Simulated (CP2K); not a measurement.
**[SiF5]− (SMILES F[Si-](F)(F)(F)F): levels of theory compared**

Wanted: a comparison of 4 runs (BLYP-D3(BJ)/DZVP-MOLOPT-SR-GTH, PBE/DZVP-MOLOPT-SR-GTH, PBE/TZV2P-MOLOPT-PBE-GTH, revPBE-D3(BJ)/TZV2P-MOLOPT-PBE-GTH) of [SiF5]−. 

Program for the calculation: CP2K 2026.2.

1 further run of the same task is left out (it didn't finish).

**1. The structure to begin with**

[SiF5]−: 6 atoms, total charge -1, spin state singlet. SMILES: `F[Si-](F)(F)(F)F`. The coordinates come from a PBE0-D4/def2-TZVPD relaxation.

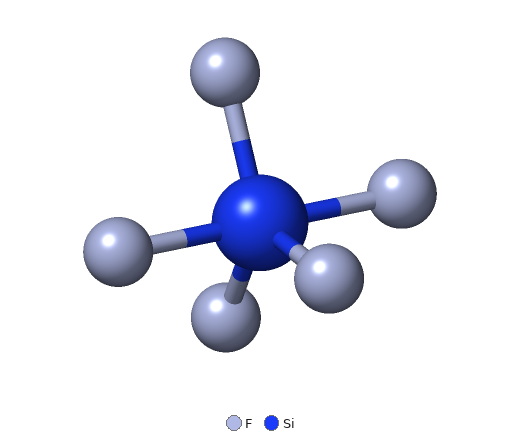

The structure, seen from a chosen angle (fluorine light blue, silicon blue).

**2. The energy at BLYP-D3(BJ)/DZVP-MOLOPT-SR-GTH (core potential) (run 1)**

Input file molecule.xyz:

```xyz
6

F     -0.716900    -1.106000     1.023500
Si     0.000000     0.000000     0.000000
F     -1.466700     0.583500    -0.396400
F      0.651500    -1.218400    -0.860200
F      0.716500     1.105800    -1.024000
F      0.815500     0.635100     1.257000
```

Input file molecule.inp:

```
&global
   project_name molecule
   run_type ENERGY
   print_level MEDIUM
&end global

&force_eval
   method QUICKSTEP
   &dft
      basis_set_file_name BASIS_MOLOPT
      potential_file_name GTH_POTENTIALS
      charge -1
      &qs
         method GPW
         eps_default 1.0E-10
      &end qs
      &mgrid
         cutoff 400
         rel_cutoff 50
         ngrids 4
      &end mgrid
      &poisson
         periodic NONE
         poisson_solver WAVELET
      &end poisson
      &scf
         scf_guess ATOMIC
         eps_scf 1.0E-06
         max_scf 40
         &ot
            minimizer DIIS
            preconditioner FULL_ALL
         &end ot
         &outer_scf
            eps_scf 1.0E-06
            max_scf 10
         &end outer_scf
      &end scf
      &xc
         &xc_functional BLYP
         &end xc_functional
         &vdw_potential
            potential_type PAIR_POTENTIAL
            &pair_potential
               type DFTD3(BJ)
               parameter_file_name dftd3.dat
               reference_functional BLYP
               r_cutoff 15
            &end pair_potential
         &end vdw_potential
      &end xc
      &print
         &moments
            periodic F
            reference COM
            max_moment 1
         &end moments
         &mo_cubes
            nlumo 3
            nhomo -1
            write_cube F
         &end mo_cubes
         &hirshfeld OFF
         &end hirshfeld
      &end print
   &end dft
   &subsys
      &cell
         abc 12.3 12.3 12.3
         periodic NONE
      &end cell
      &topology
         coord_file_name molecule.xyz
         coord_file_format XYZ
         &center_coordinates
         &end center_coordinates
      &end topology
      &kind F
         basis_set DZVP-MOLOPT-SR-GTH-q7
         potential GTH-BLYP-q7
      &end kind
      &kind Si
         basis_set DZVP-MOLOPT-SR-GTH-q4
         potential GTH-BLYP-q4
      &end kind
   &end subsys
&end force_eval
```

Started as:

```bash
$ OMP_NUM_THREADS=1 cp2k.psmp -i molecule.inp -o molecule.out
```

The program printed:

```text
CP2K| version string:                                       CP2K version 2026.2
[...]
 GLOBAL| Method name                                                        CP2K
[...]
 GLOBAL| Run type                                                         ENERGY
[...]
 DFT| Spin restricted Kohn-Sham (RKS) calculation                            RKS
 DFT| Multiplicity                                                             1
[...]
 DFT| Charge                                                                  -1
[...]
 FUNCTIONAL| BECKE88:
 FUNCTIONAL| LYP:
[...]
 QS| Method:                                                                 GPW
[...]
 QS| Density cutoff [a.u.]:                                                200.0
[...]
 QS| Relative density cutoff [a.u.]:                                        25.0
[...]
                             - Atoms:                                          6
[...]
                             - Spherical basis functions:                     78
[...]
 Number of electrons:                                                         40
[...]
     1 OT DIIS     0.15E+00    8.8     0.15387154      -122.7196530423 -1.23E+02
[...]
     1 OT DIIS     0.15E+00    9.5     0.00000044      -125.4837944945 -2.54E-11
  *** SCF run converged in     1 steps ***
[...]
  Overlap energy of the core charge distribution:               0.00000001089763
  Self energy of the core charge distribution:               -333.45841674791626
  Core Hamiltonian energy:                                     93.84509790105876
  Hartree energy:                                             139.13352467124363
  Exchange-correlation energy:                                -24.99687731211872
  Dispersion energy:                                           -0.00712301764802
  Total energy:                                              -125.48379449448299
[...]
                     Mulliken Population Analysis
 #  Atom  Element  Kind  Atomic population                           Net charge
       1     F        1          7.422157                             -0.422157
       2     Si       2          3.018607                              0.981393
       3     F        1          7.376553                             -0.376553
       4     F        1          7.378702                             -0.378702
       5     F        1          7.426197                             -0.426197
       6     F        1          7.377784                             -0.377784
 # Total charge                             40.000000                 -1.000000
[...]
 HOMO - LUMO gap [eV] :   10.380919
 ENERGY| Total FORCE_EVAL ( QS ) energy [hartree]           -125.483794494482993
[...]
```

Wall time 4 min (1 thread of Intel Xeon Platinum 8259CL at 2.50GHz (Skylake/Cascade Lake), shared host); peak memory 1.3 GiB.

**3. A single-point energy at PBE/DZVP-MOLOPT-SR-GTH (core potential) (run 2)**

Input file job.inp:

```
&GLOBAL
   PROJECT_NAME job
   RUN_TYPE ENERGY
   PRINT_LEVEL MEDIUM
&END GLOBAL

&FORCE_EVAL
   METHOD Quickstep
   &DFT
      BASIS_SET_FILE_NAME BASIS_MOLOPT
      POTENTIAL_FILE_NAME GTH_POTENTIALS
      CHARGE -1
      &QS
         METHOD GPW
         EPS_DEFAULT 1.0E-10
      &END QS
      &MGRID
         CUTOFF 400
         REL_CUTOFF 50
         NGRIDS 4
      &END MGRID
      &POISSON
         PERIODIC NONE
         POISSON_SOLVER WAVELET
      &END POISSON
      &SCF
         SCF_GUESS ATOMIC
         EPS_SCF 1.0E-06
         MAX_SCF 30
         &OT
            MINIMIZER DIIS
            PRECONDITIONER FULL_ALL
         &END OT
         &OUTER_SCF
            EPS_SCF 1.0E-06
            MAX_SCF 8
         &END OUTER_SCF
      &END SCF
      &XC
         &XC_FUNCTIONAL PBE
         &END XC_FUNCTIONAL
      &END XC
      &PRINT
         &MOMENTS
            PERIODIC F
            REFERENCE COM
            MAX_MOMENT 1
         &END MOMENTS
         &MO_CUBES
            NLUMO 1
            NHOMO -1
            WRITE_CUBE F
         &END MO_CUBES
         &HIRSHFELD OFF
         &END HIRSHFELD
      &END PRINT
   &END DFT
   &SUBSYS
      &CELL
         ABC 12.3 12.3 12.3
         PERIODIC NONE
      &END CELL
      &COORD
         F      5.758700     5.100300     7.057000
         Si     6.475600     6.206300     6.033500
         F      5.008900     6.789800     5.637100
         F      7.127100     4.987900     5.173300
         F      7.192100     7.312100     5.009500
         F      7.291100     6.841400     7.290500
      &END COORD
      &KIND F
         BASIS_SET DZVP-MOLOPT-SR-GTH-q7
         POTENTIAL GTH-PBE-q7
      &END KIND
      &KIND Si
         BASIS_SET DZVP-MOLOPT-SR-GTH-q4
         POTENTIAL GTH-PBE-q4
      &END KIND
   &END SUBSYS
&END FORCE_EVAL
```

Started as:

```bash
$ OMP_NUM_THREADS=1 cp2k.psmp job.inp > job.out
```

The program printed:

```text
CP2K| version string:                                       CP2K version 2026.2
[...]
 GLOBAL| Method name                                                        CP2K
[...]
 GLOBAL| Run type                                                         ENERGY
[...]
 DFT| Spin restricted Kohn-Sham (RKS) calculation                            RKS
 DFT| Multiplicity                                                             1
[...]
 DFT| Charge                                                                  -1
[...]
 FUNCTIONAL| PBE:
 QS| Method:                                                                 GPW
[...]
 QS| Density cutoff [a.u.]:                                                200.0
[...]
 QS| Relative density cutoff [a.u.]:                                        25.0
[...]
                             - Atoms:                                          6
[...]
                             - Spherical basis functions:                     78
[...]
 Number of electrons:                                                         40
[...]
     1 OT DIIS     0.15E+00    7.3     0.15356492      -122.7316396394 -1.23E+02
[...]
     3 OT DIIS     0.15E+00    5.5     0.00000056      -125.5053258458 -1.09E-10
  *** SCF run converged in     3 steps ***
[...]
  Overlap energy of the core charge distribution:               0.00000001134006
  Self energy of the core charge distribution:               -331.82015603995529
  Core Hamiltonian energy:                                     93.64803541540701
  Hartree energy:                                             137.70045043409013
  Exchange-correlation energy:                                -25.03365566670072
  Total energy:                                              -125.50532584581885
[...]
                     Mulliken Population Analysis
 #  Atom  Element  Kind  Atomic population                           Net charge
       1     F        1          7.413431                             -0.413431
       2     Si       2          3.076085                              0.923915
       3     F        1          7.365588                             -0.365588
       4     F        1          7.365615                             -0.365615
       5     F        1          7.413742                             -0.413742
       6     F        1          7.365540                             -0.365540
 # Total charge                             40.000000                 -1.000000
[...]
  Dipole moment [Debye]
    X=  0.7920009E-03 Y=  0.6306712E-03 Z=  0.3221406E-03  Total=      0.0010624
[...]
 HOMO - LUMO gap [eV] :   10.347254
 ENERGY| Total FORCE_EVAL ( QS ) energy [hartree]           -125.505325845818845
[...]
```

It took 3.3 min on 1 thread of Intel Xeon Platinum 8259CL at 2.50GHz (Skylake/Cascade Lake), shared host; peak memory 1.2 GiB.

Run 3 isn't shown in full; the table further down has it.

**4. The energy at revPBE-D3(BJ)/TZV2P-MOLOPT-PBE-GTH (core potential) (run 4)**

Input file run.inp:

```
&force_eval
    method Quickstep
    &dft
        basis_set_file_name BASIS_MOLOPT_UZH
        potential_file_name POTENTIAL_UZH
        charge -1
        multiplicity 1
        # Quickstep
        &qs
            method GPW
            eps_default 1.0E-10
        &end qs
        &mgrid
            cutoff 400
            rel_cutoff 50
            ngrids 4
        &end mgrid
        &poisson
            periodic NONE
            poisson_solver WAVELET
        &end poisson
        # self-consistent field
        &scf
            scf_guess ATOMIC
            eps_scf 1.0E-06
            max_scf 150
            added_mos 10
            &diagonalization
                algorithm STANDARD
            &end diagonalization
            &mixing
                method BROYDEN_MIXING
                alpha 0.3
                nbuffer 8
            &end mixing
        &end scf
        &xc
            &xc_functional
                &pbe
                    parametrization REVPBE
                &end pbe
            &end xc_functional
            &vdw_potential
                potential_type PAIR_POTENTIAL
                &pair_potential
                    type DFTD3(BJ)
                    parameter_file_name dftd3.dat
                    reference_functional revPBE
                    r_cutoff 15
                &end pair_potential
            &end vdw_potential
        &end xc
        # extra output
        &print
            &moments
                periodic F
                reference COM
                max_moment 1
            &end moments
            &mo ON
                energies T
                occupation_numbers T
                ndigits 6
                &each
                    qs_scf 0
                &end each
                add_last NUMERIC
            &end mo
            &hirshfeld OFF
            &end hirshfeld
        &end print
    &end dft
    &subsys
        &cell
            abc [angstrom] 12.3 12.3 12.3
            periodic NONE
        &end cell
        &coord
            UNIT bohr
            F     -1.3547447    -2.0900371     1.9341347
            Si     0.0000000     0.0000000     0.0000000
            F     -2.7716613     1.1026552    -0.7490874
            F      1.2311566    -2.3024423    -1.6255424
            F      1.3539888     2.0896591    -1.9350796
            F      1.5410717     1.2001651     2.3753857
        &end coord
        &topology
            &center_coordinates
            &end center_coordinates
        &end topology
        &kind F
            basis_set TZV2P-MOLOPT-PBE-GTH-q7
            potential GTH-PBE-q7
        &end kind
        &kind Si
            basis_set TZV2P-MOLOPT-PBE-GTH-q4
            potential GTH-PBE-q4
        &end kind
    &end subsys
&end force_eval
&global
    project_name run
    run_type ENERGY
    print_level MEDIUM
&end global
```

Started as:

```bash
$ OMP_NUM_THREADS=1 cp2k.psmp run.inp > run.out
```

The program printed:

```text
CP2K| version string:                                       CP2K version 2026.2
[...]
 GLOBAL| Method name                                                        CP2K
[...]
 GLOBAL| Run type                                                         ENERGY
[...]
 DFT| Spin restricted Kohn-Sham (RKS) calculation                            RKS
 DFT| Multiplicity                                                             1
[...]
 DFT| Charge                                                                  -1
[...]
 FUNCTIONAL| PBE:
[...]
 QS| Method:                                                                 GPW
[...]
 QS| Density cutoff [a.u.]:                                                200.0
[...]
 QS| Relative density cutoff [a.u.]:                                        25.0
[...]
                             - Atoms:                                          6
[...]
                             - Spherical basis functions:                    174
[...]
 Number of electrons:                                                         40
[...]
     1 NoMix/Diag. 0.30E+00    6.6     0.94704063      -125.8960737397 -1.26E+02
[...]
    20 Broy./Diag. 0.30E+00    6.3     0.00000049      -125.6439757037 -3.98E-06
  *** SCF run converged in    20 steps ***
[...]
  Overlap energy of the core charge distribution:               0.00000001126899
  Self energy of the core charge distribution:               -332.02479351947784
  Core Hamiltonian energy:                                     93.70449830582304
  Hartree energy:                                             137.85172633642725
  Exchange-correlation energy:                                -25.16699222283409
  Dispersion energy:                                           -0.00841461493766
  Total energy:                                              -125.64397570373032
[...]
                     Mulliken Population Analysis
 #  Atom  Element  Kind  Atomic population                           Net charge
       1     F        1          7.453727                             -0.453727
       2     Si       2          2.881469                              1.118531
       3     F        1          7.403884                             -0.403884
       4     F        1          7.403853                             -0.403853
       5     F        1          7.453640                             -0.453640
       6     F        1          7.403426                             -0.403426
 # Total charge                             40.000000                 -1.000000
[...]
 ENERGY| Total FORCE_EVAL ( QS ) energy [hartree]           -125.643975703730320
[...]
```

Run time: 2 min. Hardware: 1 thread of Intel Xeon Platinum 8259CL at 2.50GHz (Skylake/Cascade Lake), shared host; peak memory 2.3 GiB.

**5. Overview of the runs**

| run | level | core potential | iteration cap | energy (Eh) | HOMO energy (eV) | LUMO energy (eV) | HOMO–LUMO gap (eV) | wall time |
| --- | --- | --- | --- | --- | --- | --- | --- | --- |
| 1 | BLYP-D3(BJ)/DZVP-MOLOPT-SR-GTH (core potential) | GTH-BLYP | 40 | -125.483794 | -2.84 | 7.54 | 10.38 | 4 min |
| 2 | PBE/DZVP-MOLOPT-SR-GTH (core potential) | GTH-PBE | 30 | -125.505326 | -2.89 | 7.45 | 10.35 | 3.3 min |
| 3 | PBE/TZV2P-MOLOPT-PBE-GTH (core potential) | GTH-PBE | 50 | -125.527695 | -2.94 | 4.61 | 7.56 | 2.1 min |
| 4 | revPBE-D3(BJ)/TZV2P-MOLOPT-PBE-GTH (core potential) | GTH-PBE | 150 | -125.643976 | -2.86 | 4.69 | 7.55 | 2 min |

**6. What came out**

| quantity | value |
| --- | --- |
| run 4: total energy | -125.64398 Eh |
| run 4: HOMO energy | -2.86 eV |
| run 4: LUMO energy | 4.69 eV |
| run 4: HOMO–LUMO gap (to an unbound level, set by the basis) | 7.55 eV |
| run 4: dispersion energy | -22.09 kJ/mol |

In words: The HOMO–LUMO gap runs from 7.55 eV (revPBE-D3(BJ)/TZV2P-MOLOPT-PBE-GTH) to 10.38 eV (BLYP-D3(BJ)/DZVP-MOLOPT-SR-GTH). The two ends differ in method and basis. The empty levels of an anion lie above zero and hang on the basis. Totals of different functionals can't be ranked against each other. All runs together took 11 min, the longest 4 min.
